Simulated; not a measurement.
# C6CrO6, C5CrO5, C4CrO4 and more: relaxing the atoms, part 2 of 4

Aim: for C6CrO6, C5CrO5, C4CrO4 and more, 14 runs in a chain (relaxing the atoms).

DFT PBE0, Gaussian basis def2-TZVP, and further levels as typed in the inputs. Earlier steps stand in the parts before.

## Step 4: Relaxing the atoms: C5CrO5

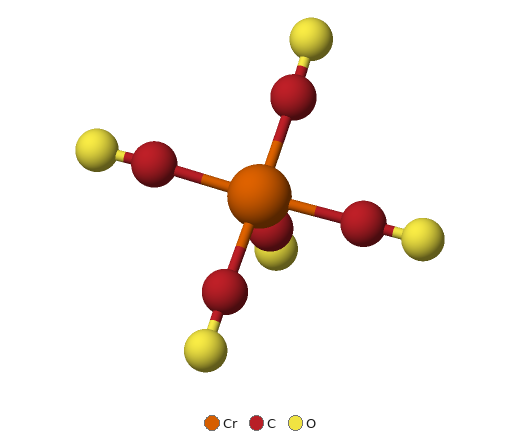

The structure of this step (chromium orange, carbon red, oxygen yellow).

Input file input.yaml:

```yaml
relax:
  f_tol: 0.001
  max_steps: 200
crystal:
  periodic: [false, false, false]
  atoms:
    - { symbol: Cr, position_ang: [0.032487, -0.012235, -0.010563] }
    - { symbol: C, position_ang: [1.948541, 0.017308, -0.046031] }
    - { symbol: C, position_ang: [-1.935104, -0.015224, 0.006381] }
    - { symbol: C, position_ang: [-0.004987, 1.999242, -0.041203] }
    - { symbol: C, position_ang: [-0.006448, -1.977681, 0.022675] }
    - { symbol: C, position_ang: [-0.021998, -0.003449, 1.952443] }
    - { symbol: O, position_ang: [3.100844, 0.011656, -0.022012] }
    - { symbol: O, position_ang: [-3.077106, 0.018032, 0.01005] }
    - { symbol: O, position_ang: [0.018017, 3.086325, -0.002458] }
    - { symbol: O, position_ang: [-0.018715, -3.105358, 0.010607] }
    - { symbol: O, position_ang: [-0.013833, -0.007935, 3.086257] }
magnetization:
  spin_polarized: true
  initial_magnetization: 1
total_charge: 1
basis:
  gaussian: { orbitals: def2-TZVP }
hamiltonian:
  xc: pbe0
scf:
  lower_state_search: light
```

Started as:

```console
dft run input.yaml --threads 16 --pin off --max-ram 49152MiB --backend cpu --events-out ev --progress --plain --runs-dir out
```

What it wrote:

```text
Warning: RAYON_NUM_THREADS=16 ignored (pool sized by the plan → 16); use --threads N
The last accepted step is kept in <dir> (removed where the run ends without a failure and the disk answers)
Engine: dft, x86_64-unknown-linux-gnu
Functional definition: PBE0
  parameter a = 0.25
  parameter kappa = 0.804
  parameter beta = 0.06672455060314922
  exchange = (1 - a)*pbe_x(kappa = kappa, mu = beta*pi^2/3) + a*exact_x
  correlation = pbe_c(beta = beta)
2144 factors; their error is unknown
mean field evaluation 1: about -43802.6244 eV, gradient 7.3e1 eV
mean field evaluation 2: about -43726.2213 eV, gradient 1.5e2 eV
mean field evaluation 4: about -43811.0824 eV, gradient 4.9e1 eV
mean field evaluation 8: about -43817.7961 eV, gradient 1.0e0 eV
mean field evaluation 16: about -43817.9856 eV, gradient 3.7e-2 eV
mean field evaluation 32: about -43817.9883 eV, gradient 1.4e-5 eV
mean field -43817.98831018 eV, -1610.2813695001 hartree, gradient 4.4e-7 eV, S^2 0.770786; 6 other end points of the search recorded, 0 dependent functions left out
the calculation of the forces begins
reference -43817.98834196 eV, -1610.2813706679 hartree; 47, 46 occupied and 308, 309 virtual orbitals, 2144 factors
relax step   1: F+E_penalty+E_count = -43817.98831018 eV  Δ(F+E_penalty+E_count) = +0.000e0 eV  max|allowed force component| = 4.626e0 eV/Å  Δτ_max = 0.0000 Å  (315 SCF iters, accepted)
these checks for a lower state are left out or cut short: starts, cluster_reference, orbital_swaps, neighbouring_geometries, increment
2144 factors; their error is unknown
mean field evaluation 64: about -43817.8422 eV, gradient 6.3e0 eV
mean field -43818.18209257 eV, -1610.2884908714 hartree, gradient 8.9e-6 eV, S^2 0.771771; 0 other end points of the search recorded, 0 dependent functions left out
the calculation of the forces begins
reference -43818.18212441 eV, -1610.2884920416 hartree; 47, 46 occupied and 308, 309 virtual orbitals, 2144 factors
relax step   2: F+E_penalty+E_count = -43818.18209257 eV  Δ(F+E_penalty+E_count) = -1.938e-1 eV  max|allowed force component| = 6.444e-1 eV/Å  Δτ_max = 0.0963 Å  (108 SCF iters, accepted)
these checks for a lower state are left out or cut short: starts, cluster_reference, orbital_swaps, neighbouring_geometries, increment
2144 factors; their error is unknown
mean field -43818.19863007 eV, -1610.2890986131 hartree, gradient 4.0e-6 eV, S^2 0.772195; 0 other end points of the search recorded, 0 dependent functions left out
the calculation of the forces begins
reference -43818.19866192 eV, -1610.2890997839 hartree; 47, 46 occupied and 308, 309 virtual orbitals, 2144 factors
relax step   3: F+E_penalty+E_count = -43818.19863007 eV  Δ(F+E_penalty+E_count) = -1.654e-2 eV  max|allowed force component| = 2.037e-1 eV/Å  Δτ_max = 0.0491 Å  (97 SCF iters, accepted)
these checks for a lower state are left out or cut short: starts, cluster_reference, orbital_swaps, neighbouring_geometries, increment
2144 factors; their error is unknown
mean field evaluation 96: about -43818.2070 eV, gradient 2.7e-1 eV
mean field -43818.20928941 eV, -1610.2894903367 hartree, gradient 1.8e-5 eV, S^2 0.772072; 0 other end points of the search recorded, 0 dependent functions left out
the calculation of the forces begins
reference -43818.20932126 eV, -1610.2894915073 hartree; 47, 46 occupied and 308, 309 virtual orbitals, 2144 factors
relax step   4: F+E_penalty+E_count = -43818.20928941 eV  Δ(F+E_penalty+E_count) = -1.066e-2 eV  max|allowed force component| = 1.129e-1 eV/Å  Δτ_max = 0.0483 Å  (100 SCF iters, accepted)
these checks for a lower state are left out or cut short: starts, cluster_reference, orbital_swaps, neighbouring_geometries, increment
2144 factors; their error is unknown
mean field -43818.20994031 eV, -1610.2895142571 hartree, gradient 1.7e-5 eV, S^2 0.772183; 0 other end points of the search recorded, 0 dependent functions left out
the calculation of the forces begins
reference -43818.20997217 eV, -1610.2895154278 hartree; 47, 46 occupied and 308, 309 virtual orbitals, 2144 factors
relax step   5: F+E_penalty+E_count = -43818.20994031 eV  Δ(F+E_penalty+E_count) = -6.509e-4 eV  max|allowed force component| = 3.029e-2 eV/Å  Δτ_max = 0.0065 Å  (95 SCF iters, accepted)
these checks for a lower state are left out or cut short: starts, cluster_reference, orbital_swaps, neighbouring_geometries, increment
2144 factors; their error is unknown
mean field evaluation 128: about -43818.2102 eV, gradient 8.7e-6 eV
mean field -43818.21019586 eV, -1610.2895236483 hartree, gradient 8.7e-6 eV, S^2 0.772003; 0 other end points of the search recorded, 0 dependent functions left out
the calculation of the forces begins
reference -43818.21022772 eV, -1610.2895248189 hartree; 47, 46 occupied and 308, 309 virtual orbitals, 2144 factors
relax step   6: F+E_penalty+E_count = -43818.21019586 eV  Δ(F+E_penalty+E_count) = -2.555e-4 eV  max|allowed force component| = 1.422e-2 eV/Å  Δτ_max = 0.0152 Å  (96 SCF iters, accepted)
these checks for a lower state are left out or cut short: starts, cluster_reference, orbital_swaps, neighbouring_geometries, increment
2144 factors; their error is unknown
mean field -43818.21020629 eV, -1610.2895240317 hartree, gradient 1.5e-5 eV, S^2 0.772002; 0 other end points of the search recorded, 0 dependent functions left out
the calculation of the forces begins
reference -43818.21023815 eV, -1610.2895252025 hartree; 47, 46 occupied and 308, 309 virtual orbitals, 2144 factors
relax step   7: F+E_penalty+E_count = -43818.21020629 eV  Δ(F+E_penalty+E_count) = -1.043e-5 eV  max|allowed force component| = 1.427e-2 eV/Å  Δτ_max = 0.0126 Å  (94 SCF iters, accepted)
these checks for a lower state are left out or cut short: starts, cluster_reference, orbital_swaps, neighbouring_geometries, increment
2144 factors; their error is unknown
mean field -43818.21025363 eV, -1610.2895257713 hartree, gradient 1.1e-5 eV, S^2 0.772014; 0 other end points of the search recorded, 0 dependent functions left out
the calculation of the forces begins
reference -43818.21028549 eV, -1610.2895269422 hartree; 47, 46 occupied and 308, 309 virtual orbitals, 2144 factors
relax step   8: F+E_penalty+E_count = -43818.21025363 eV  Δ(F+E_penalty+E_count) = -4.734e-5 eV  max|allowed force component| = 6.321e-3 eV/Å  Δτ_max = 0.0051 Å  (103 SCF iters, accepted)
these checks for a lower state are left out or cut short: starts, cluster_reference, orbital_swaps, neighbouring_geometries, increment
2144 factors; their error is unknown
mean field evaluation 160: about -43818.2103 eV, gradient 2.3e-5 eV
mean field -43818.21028687 eV, -1610.2895269927 hartree, gradient 1.3e-5 eV, S^2 0.771944; 0 other end points of the search recorded, 0 dependent functions left out
the calculation of the forces begins
reference -43818.21031873 eV, -1610.2895281636 hartree; 47, 46 occupied and 308, 309 virtual orbitals, 2144 factors
relax step   9: F+E_penalty+E_count = -43818.21028687 eV  Δ(F+E_penalty+E_count) = -3.324e-5 eV  max|allowed force component| = 5.815e-3 eV/Å  Δτ_max = 0.0120 Å  (92 SCF iters, accepted)
these checks for a lower state are left out or cut short: starts, cluster_reference, orbital_swaps, neighbouring_geometries, increment
2144 factors; their error is unknown
mean field -43818.21015536 eV, -1610.2895221598 hartree, gradient 1.1e-5 eV, S^2 0.771439; 0 other end points of the search recorded, 0 dependent functions left out
the calculation of the forces begins
reference -43818.21018723 eV, -1610.2895233312 hartree; 47, 46 occupied and 308, 309 virtual orbitals, 2144 factors
relax step  10: F+E_penalty+E_count = -43818.21015536 eV  Δ(F+E_penalty+E_count) = +1.315e-4 eV  max|allowed force component| = 4.799e-2 eV/Å  Δτ_max = 0.0680 Å  (94 SCF iters, rejected (line search))
these checks for a lower state are left out or cut short: starts, cluster_reference, orbital_swaps, neighbouring_geometries, increment
2144 factors; their error is unknown
mean field evaluation 192: about -43818.2103 eV, gradient 1.4e-5 eV
mean field -43818.21032833 eV, -1610.2895285164 hartree, gradient 1.4e-5 eV, S^2 0.771838; 0 other end points of the search recorded, 0 dependent functions left out
the calculation of the forces begins
reference -43818.21036019 eV, -1610.2895296872 hartree; 47, 46 occupied and 308, 309 virtual orbitals, 2144 factors
relax step  11: F+E_penalty+E_count = -43818.21032833 eV  Δ(F+E_penalty+E_count) = -4.146e-5 eV  max|allowed force component| = 5.322e-3 eV/Å  Δτ_max = 0.0134 Å  (93 SCF iters, accepted)
these checks for a lower state are left out or cut short: starts, cluster_reference, orbital_swaps, neighbouring_geometries, increment
2144 factors; their error is unknown
mean field -43818.21035098 eV, -1610.2895293488 hartree, gradient 8.4e-6 eV, S^2 0.771611; 0 other end points of the search recorded, 0 dependent functions left out
the calculation of the forces begins
reference -43818.21038284 eV, -1610.2895305198 hartree; 47, 46 occupied and 308, 309 virtual orbitals, 2144 factors
relax step  12: F+E_penalty+E_count = -43818.21035098 eV  Δ(F+E_penalty+E_count) = -2.265e-5 eV  max|allowed force component| = 1.373e-2 eV/Å  Δτ_max = 0.0342 Å  (100 SCF iters, accepted)
these checks for a lower state are left out or cut short: starts, cluster_reference, orbital_swaps, neighbouring_geometries, increment
2144 factors; their error is unknown
mean field -43818.21036293 eV, -1610.2895297879 hartree, gradient 1.0e-5 eV, S^2 0.771710; 0 other end points of the search recorded, 0 dependent functions left out
the calculation of the forces begins
reference -43818.21039479 eV, -1610.2895309588 hartree; 47, 46 occupied and 308, 309 virtual orbitals, 2144 factors
relax step  13: F+E_penalty+E_count = -43818.21036293 eV  Δ(F+E_penalty+E_count) = -1.195e-5 eV  max|allowed force component| = 3.165e-3 eV/Å  Δτ_max = 0.0123 Å  (95 SCF iters, accepted)
these checks for a lower state are left out or cut short: starts, cluster_reference, orbital_swaps, neighbouring_geometries, increment
2144 factors; their error is unknown
mean field evaluation 224: about -43818.2104 eV, gradient 2.4e-5 eV
mean field -43818.21036315 eV, -1610.2895297960 hartree, gradient 1.6e-5 eV, S^2 0.771683; 0 other end points of the search recorded, 0 dependent functions left out
the calculation of the forces begins
reference -43818.21039501 eV, -1610.2895309669 hartree; 47, 46 occupied and 308, 309 virtual orbitals, 2144 factors
relax step  14: F+E_penalty+E_count = -43818.21036315 eV  Δ(F+E_penalty+E_count) = -2.209e-7 eV  max|allowed force component| = 4.597e-3 eV/Å  Δτ_max = 0.0021 Å  (76 SCF iters, accepted)
these checks for a lower state are left out or cut short: starts, cluster_reference, orbital_swaps, neighbouring_geometries, increment
2144 factors; their error is unknown
mean field -43818.21036414 eV, -1610.2895298324 hartree, gradient 1.8e-5 eV, S^2 0.771660; 0 other end points of the search recorded, 0 dependent functions left out
the calculation of the forces begins
reference -43818.21039600 eV, -1610.2895310034 hartree; 47, 46 occupied and 308, 309 virtual orbitals, 2144 factors
relax step  15: F+E_penalty+E_count = -43818.21036414 eV  Δ(F+E_penalty+E_count) = -9.909e-7 eV  max|allowed force component| = 2.284e-3 eV/Å  Δτ_max = 0.0040 Å  (74 SCF iters, accepted)
these checks for a lower state are left out or cut short: starts, cluster_reference, orbital_swaps, neighbouring_geometries, increment
2144 factors; their error is unknown
mean field -43818.21036458 eV, -1610.2895298484 hartree, gradient 4.7e-6 eV, S^2 0.771687; 0 other end points of the search recorded, 0 dependent functions left out
the calculation of the forces begins
reference -43818.21039644 eV, -1610.2895310194 hartree; 47, 46 occupied and 308, 309 virtual orbitals, 2144 factors
relax step  16: F+E_penalty+E_count = -43818.21036458 eV  Δ(F+E_penalty+E_count) = -4.368e-7 eV  max|allowed force component| = 1.149e-3 eV/Å  Δτ_max = 0.0022 Å  (78 SCF iters, accepted)
these checks for a lower state are left out or cut short: starts, cluster_reference, orbital_swaps, neighbouring_geometries, increment
2144 factors; their error is unknown
mean field evaluation 256: about -43818.2104 eV, gradient 9.3e-3 eV
mean field -43818.21036471 eV, -1610.2895298532 hartree, gradient 1.8e-5 eV, S^2 0.771680; 0 other end points of the search recorded, 0 dependent functions left out
the calculation of the forces begins
reference -43818.21039657 eV, -1610.2895310242 hartree; 47, 46 occupied and 308, 309 virtual orbitals, 2144 factors
relax step  17: F+E_penalty+E_count = -43818.21036471 eV  Δ(F+E_penalty+E_count) = -1.288e-7 eV  max|allowed force component| = 3.901e-4 eV/Å  Δτ_max = 0.0001 Å  (69 SCF iters, accepted)
2144 factors; their error is unknown
mean field evaluation 288: about -43818.2104 eV, gradient 4.3e-3 eV
mean field evaluation 320: about -43818.2015 eV, gradient 1.2e0 eV
mean field -43818.21036471 eV, -1610.2895298532 hartree, gradient 1.8e-5 eV, S^2 0.771680; 7 other end points of the search recorded, 0 dependent functions left out
the calculation of the forces begins
reference -43818.21039657 eV, -1610.2895310242 hartree; 47, 46 occupied and 308, 309 virtual orbitals, 2144 factors
Total energy: -43818.21039657 eV, -1610.2895310242 hartree
Atom 0 at    -0.006507     0.006874     0.024257 Å, force     0.000187    -0.000166     0.000390 eV/Å
Atom 1 at     1.960437     0.097216     0.002181 Å, force     0.000020     0.000190    -0.000230 eV/Å
Atom 2 at    -1.980033    -0.069991    -0.031958 Å, force     0.000155     0.000250    -0.000120 eV/Å
Atom 3 at     0.072671     1.979919    -0.044334 Å, force    -0.000097    -0.000111    -0.000166 eV/Å
Atom 4 at    -0.099693    -1.960033     0.014613 Å, force    -0.000020     0.000006    -0.000053 eV/Å
Atom 5 at     0.047686    -0.035601     1.960742 Å, force    -0.000143    -0.000124     0.000210 eV/Å
Atom 6 at     3.081634     0.167258     0.019000 Å, force    -0.000007    -0.000056     0.000069 eV/Å
Atom 7 at    -3.101326    -0.130795    -0.040527 Å, force    -0.000178    -0.000079     0.000041 eV/Å
Atom 8 at     0.134909     3.101057    -0.059983 Å, force     0.000036     0.000120     0.000040 eV/Å
Atom 9 at    -0.171152    -3.081008     0.038623 Å, force     0.000004    -0.000061     0.000020 eV/Å
Atom 10 at     0.083073    -0.064214     3.083533 Å, force     0.000042     0.000031    -0.000199 eV/Å
Dipole moment:    -0.018664     0.016861    -0.302859 e Å
```

It took 9.7 min on 16 threads of Intel Xeon Platinum 8259CL at 2.50GHz (Skylake/Cascade Lake), shared host; peak memory 3.2 GiB.

The steps of the relaxation:

| step | E - E(step 1) (eV) | largest force component (eV/Å) |
| --- | --- | --- |
| 1 | 0.0000 | 4.6256 |
| 2 | -0.1938 | 0.6444 |
| 3 | -0.2103 | 0.2037 |
| 4 | -0.2210 | 0.1129 |
| 5 | -0.2216 | 0.0303 |
| 6 | -0.2219 | 0.0142 |
| 7 | -0.2219 | 0.0143 |
| 8 | -0.2219 | 0.0063 |
| 9 | -0.2220 | 0.0058 |
| 10 | -0.2218 | 0.0480 |
| 11 | -0.2220 | 0.0053 |
| 12 | -0.2220 | 0.0137 |
| 13 | -0.2221 | 0.0032 |
| 14 | -0.2221 | 0.0046 |
| 15 | -0.2221 | 0.0023 |
| 16 | -0.2221 | 0.0011 |
| 17 | -0.2221 | 0.0004 |

Step 1 is the start. Step 10 was tried and not accepted.

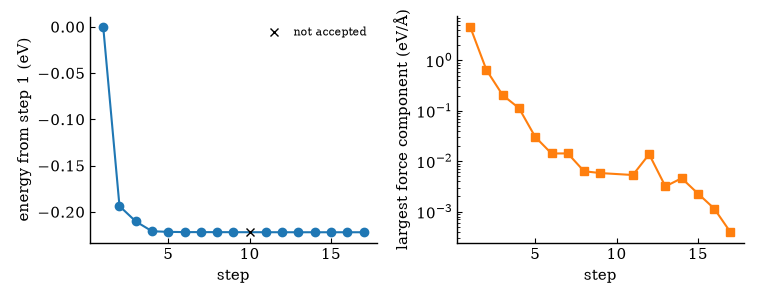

Energy and largest force along the relaxation.

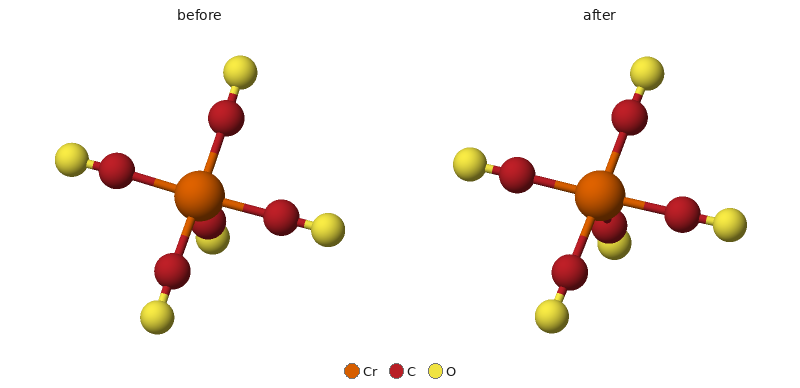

The structure before (left) and after (right) the relaxation, drawn at the same scale.

Before: Bond lengths: Cr1–C2 1.917 Å, Cr1–C3 1.968 Å, Cr1–C4 2.012 Å, Cr1–C5 1.966 Å, Cr1–C6 1.964 Å, C2–O7 1.153 Å, C3–O8 1.142 Å, C4–O9 1.088 Å, C5–O10 1.128 Å, C6–O11 1.134 Å. Angles (14 of 15 angles, heavy atoms first): Cr1–C2–O7 177.5°, C2–Cr1–C3 179.0°, C2–Cr1–C4 90.2°, C2–Cr1–C5 92.0°, C2–Cr1–C6 92.6°, C3–Cr1–C4 89.0°, C3–Cr1–C5 88.8°, C3–Cr1–C6 87.9°, C4–Cr1–C5 177.8°, C4–Cr1–C6 90.6°, C5–Cr1–C6 89.3°, Cr1–C3–O8 178.2°, Cr1–C4–O9 176.3°, Cr1–C5–O10 178.3°.

After: Bond lengths: Cr1–C2 1.969 Å, Cr1–C3 1.976 Å, Cr1–C4 1.976 Å, Cr1–C5 1.969 Å, Cr1–C6 1.938 Å, C2–O7 1.124 Å, C3–O8 1.123 Å, C4–O9 1.123 Å, C5–O10 1.124 Å, C6–O11 1.124 Å. Angles (14 of 15 angles, heavy atoms first): Cr1–C2–O7 178.2°, C2–Cr1–C3 177.7°, C2–Cr1–C4 85.1°, C2–Cr1–C5 95.3°, C2–Cr1–C6 89.1°, C3–Cr1–C4 94.5°, C3–Cr1–C5 85.1°, C3–Cr1–C6 93.2°, C4–Cr1–C5 177.7°, C4–Cr1–C6 93.2°, C5–Cr1–C6 89.1°, Cr1–C3–O8 178.5°, Cr1–C4–O9 178.5°, Cr1–C5–O10 178.2°.

## Step 5: Relaxing the atoms

Input file input.yaml:

```yaml
relax:
  f_tol: 0.001
  max_steps: 200
crystal:
  periodic: [false, false, false]
  atoms:
    - { symbol: Cr, position_ang: [0.032487, -0.012235, -0.010563] }
    - { symbol: C, position_ang: [2.028541, 0.017308, -0.046031] }
    - { symbol: C, position_ang: [-2.015104, -0.015224, 0.006381] }
    - { symbol: C, position_ang: [-0.004987, 2.079242, -0.041203] }
    - { symbol: C, position_ang: [-0.006448, -2.057681, 0.022675] }
    - { symbol: C, position_ang: [-0.021998, -0.003449, 2.032443] }
    - { symbol: O, position_ang: [3.180844, 0.011656, -0.022012] }
    - { symbol: O, position_ang: [-3.157106, 0.018032, 0.01005] }
    - { symbol: O, position_ang: [0.018017, 3.166325, -0.002458] }
    - { symbol: O, position_ang: [-0.018715, -3.185358, 0.010607] }
    - { symbol: O, position_ang: [-0.013833, -0.007935, 3.166257] }
magnetization:
  spin_polarized: true
  initial_magnetization: 3
total_charge: 1
basis:
  gaussian: { orbitals: def2-TZVP }
hamiltonian:
  xc: pbe0
scf:
  lower_state_search: light
```

Started as:

```console
dft run input.yaml --threads 16 --pin off --max-ram 49152MiB --backend cpu --events-out ev --progress --plain --runs-dir out
```

What it wrote, shortened:

```text
Warning: RAYON_NUM_THREADS=16 ignored (pool sized by the plan → 16); use --threads N
[...]
[... 1 set-up line as earlier in the session ...]
[...]
2144 factors; their error is unknown
[...]
mean field -43817.66538697 eV, -1610.2695022910 hartree, gradient 2.2e-6 eV, S^2 3.843150; 4 other end points of the search recorded, 0 dependent functions left out
[...]
reference -43817.66542079 eV, -1610.2695035336 hartree; 48, 45 occupied and 307, 310 virtual orbitals, 2144 factors
[...]
Atom 6 at     3.079813    -0.004738    -0.272398 Å, force    -0.000087     0.000053    -0.000059 eV/Å
Atom 7 at    -3.078502     0.003331    -0.260844 Å, force    -0.000065     0.000068    -0.000030 eV/Å
Atom 8 at     0.004572     3.078164    -0.275552 Å, force     0.000031     0.000303     0.000058 eV/Å
Atom 9 at    -0.003434    -3.079785    -0.259598 Å, force     0.000058    -0.000027     0.000084 eV/Å
Atom 10 at     0.007658     0.008149     3.618047 Å, force    -0.000018     0.000068     0.000341 eV/Å
Dipole moment:     0.000326     0.000432     0.158718 e Å
```

It took 1.9 min on 16 threads of Intel Xeon Platinum 8259CL at 2.50GHz (Skylake/Cascade Lake), shared host; peak memory 2.2 GiB.

The steps of the relaxation:

| step | E - E(step 1) (eV) | largest force component (eV/Å) |
| --- | --- | --- |
| 1 | 0.0000 | 5.1392 |
| 2 | -0.4395 | 0.6752 |
| 3 | -0.5360 | 0.6069 |
| 4 | -0.5479 | 0.1810 |
| 5 | -0.5569 | 0.0308 |
| 6 | -0.5571 | 0.0134 |
| 7 | -0.5572 | 0.0067 |
| 8 | -0.5572 | 0.0025 |
| 9 | -0.5572 | 0.0004 |

Step 1 is the start.

Before: Bond lengths: Cr1–C2 1.997 Å, Cr1–C3 2.048 Å, Cr1–C4 2.092 Å, Cr1–C5 2.046 Å, Cr1–C6 2.044 Å, C2–O7 1.153 Å, C3–O8 1.142 Å, C4–O9 1.088 Å, C5–O10 1.128 Å, C6–O11 1.134 Å. Angles (14 of 15 angles, heavy atoms first): Cr1–C2–O7 177.5°, C2–Cr1–C3 179.1°, C2–Cr1–C4 90.2°, C2–Cr1–C5 92.0°, C2–Cr1–C6 92.5°, C3–Cr1–C4 89.1°, C3–Cr1–C5 88.8°, C3–Cr1–C6 88.0°, C4–Cr1–C5 177.9°, C4–Cr1–C6 90.6°, C5–Cr1–C6 89.3°, Cr1–C3–O8 178.2°, Cr1–C4–O9 176.4°, Cr1–C5–O10 178.4°.

After: Bond lengths: Cr1–C2 2.009 Å, Cr1–C3 2.009 Å, Cr1–C4 2.009 Å, Cr1–C5 2.009 Å, Cr1–C6 2.198 Å, C2–O7 1.123 Å, C3–O8 1.123 Å, C4–O9 1.123 Å, C5–O10 1.123 Å, C6–O11 1.116 Å. Angles (14 of 15 angles, heavy atoms first): Cr1–C2–O7 179.6°, C2–Cr1–C3 159.3°, C2–Cr1–C4 88.1°, C2–Cr1–C5 88.1°, C2–Cr1–C6 100.4°, C3–Cr1–C4 88.1°, C3–Cr1–C5 88.1°, C3–Cr1–C6 100.4°, C4–Cr1–C5 159.2°, C4–Cr1–C6 100.4°, C5–Cr1–C6 100.4°, Cr1–C3–O8 179.6°, Cr1–C4–O9 179.6°, Cr1–C5–O10 179.6°.

[end of part 2 of 4]
